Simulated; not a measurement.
# Single-point calculation, with input and output: CH6NOSc

System: CH6NOSc, SMILES [CH3][Sc]([NH2])[OH].
Method: UKS B3LYP/cc-pVTZ-DK.

The geometry comes from this level: PBE0-D4/def2-TZVP.

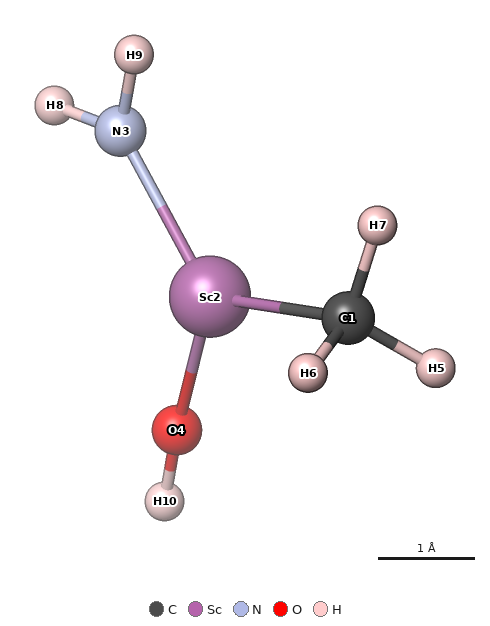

*The structure as given in the input (ball-and-stick view, seen at a tilt; atoms are numbered from 1 in the order of the input). Sticks mark near contacts.*

Bond lengths as drawn: C–H 1.10 Å, C–Sc 2.21 Å, H–N 1.01 Å, H–O 0.95 Å, N–Sc 1.98 Å and O–Sc 1.87 Å.

### Input
```yaml
crystal:
  periodic: [true, true, true]
  atoms:
    - {symbol: C, position_ang: [-1.561043, 0.767268, -0.391719]}
    - {symbol: Sc, position_ang: [0.477159, -0.038721, -0.132229]}
    - {symbol: N, position_ang: [0.780608, -1.327846, 1.343863]}
    - {symbol: O, position_ang: [1.877643, 0.479824, -1.251749]}
    - {symbol: H, position_ang: [-1.873316, 0.826256, -1.442073]}
    - {symbol: H, position_ang: [-1.649060, 1.786950, 0.008997]}
    - {symbol: H, position_ang: [-2.312764, 0.162193, 0.132848]}
    - {symbol: H, position_ang: [1.646230, -1.782704, 1.604036]}
    - {symbol: H, position_ang: [0.065897, -1.652781, 1.984832]}
    - {symbol: H, position_ang: [2.548647, 0.779570, -1.856805]}
basis:
  gaussian: {orbitals: cc-pVTZ-DK}
magnetization: {spin_polarized: true, initial_magnetization: 0}
hamiltonian: {xc: {name: B3LYP}}
```

Run on 4 threads of Arm Neoverse V1, 23 GiB of memory available, shared host.

Launch command:
```bash
dft run in.yaml --threads 4 --pin off --events-out ev --progress --plain --max-ram 10444MiB
```

### Log
```
Error: YAML parse error: error: line 2 column 3: crystal: missing field `lattice` (a structure is typed as `lattice` and `atoms`, a molecule's as `atoms` in Å alone, or read from a run's directory, `checkpoint`)
 --> <input>:2:3
  |
1 | crystal:
2 |   periodic: [true, true, true]
  |   ^ crystal: missing field `lattice` (a structure is typed as `lattice` and `atoms`, a molecule's as `atoms` in Å alone, or read from a run's directory, `checkpoint`)
3 |   atoms:
4 |     - {symbol: C, position_ang: [-1.561043, 0.767268, -0.391719]}
  |
```

### Outcome

| quantity | value |
| --- | --- |
| outcome | refused by the program |

A setting was made wrong on purpose: periodic. The program refused the input: “YAML parse error: error: line 2 column 3: crystal: missing field `lattice` (a structure is typed as `lattice` and `atoms`, a molecule's as `atoms` in Å alone, or read from a run's directory, `checkpoint`) --> <input>:2:3 | 1 | crystal: 2 | periodic: [true, true, true] | ^ crystal: missing field `lattice` (a structure …”

Run time: the run behind this (10 atoms in its input) lasted 0.05 s of wall time on 4 threads of Arm Neoverse V1. The machine was shared, and the program was a development build.
